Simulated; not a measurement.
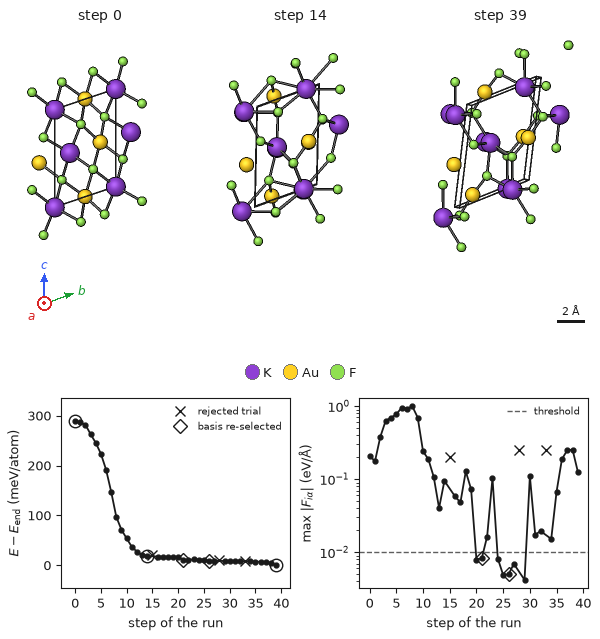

Frames of a relaxation of solid KAuF2 (built on the ZnSiP2-122 type type), marked on the history of the run. A ball-and-stick model of the cell of the calculation, reduced to other axes, seen along the a axis. Lengths and directions refer to the drawn axes.

Case: shaken.

The calculation used DFT, PBEsol, plane waves, PAW.

The input:
```yaml
crystal:
  lattice:
    - [-2.4362346436, 2.3654204726, 6.9360889236]
    - [2.3731155534, -2.388733807, 6.922100817]
    - [2.4578101384, 2.4103093017, -6.9442814425]
  atoms:
    - { symbol: K, position: [0.0154603803, 0.002156575, 0.0139543095] }
    - { symbol: K, position: [0.7430630235, 0.2490208274, 0.4942712347] }
    - { symbol: Au, position: [0.498776317, 0.5002614519, 0.0008131381] }
    - { symbol: Au, position: [0.2488087382, 0.7470677215, 0.5024858035] }
    - { symbol: F, position: [0.3712148067, 0.4303996563, 0.5530491426] }
    - { symbol: F, position: [0.8682571149, 0.8133125136, 0.4386053303] }
    - { symbol: F, position: [0.5601955134, 0.1173061221, 0.9314368593] }
    - { symbol: F, position: [0.1822529721, 0.6288144815, 0.0649916635] }
kpoints:
  mp_grid: { grid: [6, 6, 6] }
hamiltonian:
  xc: pbesol
scf:
  occupations: { method: fermi_dirac, width: 0.05 }
relax:
  f_tol: 0.01
  cell: {}
  max_steps: 120
```

Launched with:
```bash
dft run input.yaml --threads 4 --pin off --max-ram 4608MiB --backend cpu --events-out ev --progress --plain --runs-dir out
```

What happens along the run?

The run was cut off at its time limit before the relaxation converged, so the last structure is only a point on the way. After 34 accepted moves (39 points after the start) the energy has fallen by 290 meV per atom. The largest force component goes from 0.21 to 0.12 eV/Å. Pressure: −0.03 GPa at the start and −0.26 GPa at the end. The line search rejected the trial steps at points 15, 28, 33 of the run. At 2 points the geometry stayed and the basis and grid were re-selected for the new cell (energy shift of 5.3 meV per atom at most each time). The largest move relative to the cell is that of F6, 1.93 Å roughly along [1 −3 1]. By element the largest moves are F 1.93 Å, Au 1.45 Å, K 1.42 Å. The drawn cell changes as follows: a 4.776 → 4.563 Å (−4.5 %), b 4.831 → 5.610 Å (+16.1 %), c 7.696 → 8.041 Å (+4.5 %), α 72.0° → 61.3°, β 71.9° → 74.8°, γ 89.5° → 82.2°; the volume changes by +9.0 %. Among the contacts that change: Au3–F5 2.328 → 5.076 Å, Au4–F6 2.313 → 4.925 Å, K1–F8 2.554 → 4.629 Å, Au3–F7 2.312 → 4.222 Å. New bonds form, among them: K1–F6 (4.14 → 2.81 Å), K1–F8 (another periodic image) (4.33 → 2.55 Å), K2–F5 (4.28 → 2.62 Å). Bonds break, among them: Au3–F5 (2.33 → 5.08 Å), Au3–F7 (2.31 → 4.22 Å), Au4–F6 (2.31 → 4.92 Å), Au4–F8 (2.32 → 3.47 Å). Among the angles between lasting bonds that change: F6–Au3–F8 123.4° → 172.9°, F5–Au4–F7 125.7° → 174.7°, F5–K2–F7 118.0° → 69.8°. The space group stays P1 (No. 1). The run took 15 min on 4 threads of Arm Neoverse V1 (shared host), peak memory 1.2 GiB. From step 0 to 14: F5 moves most (1.32 Å), volume +2.7 %, energy −271 meV per atom. From step 14 to 39: F6 moves most (1.66 Å), volume +6.1 %, energy −19.1 meV per atom.
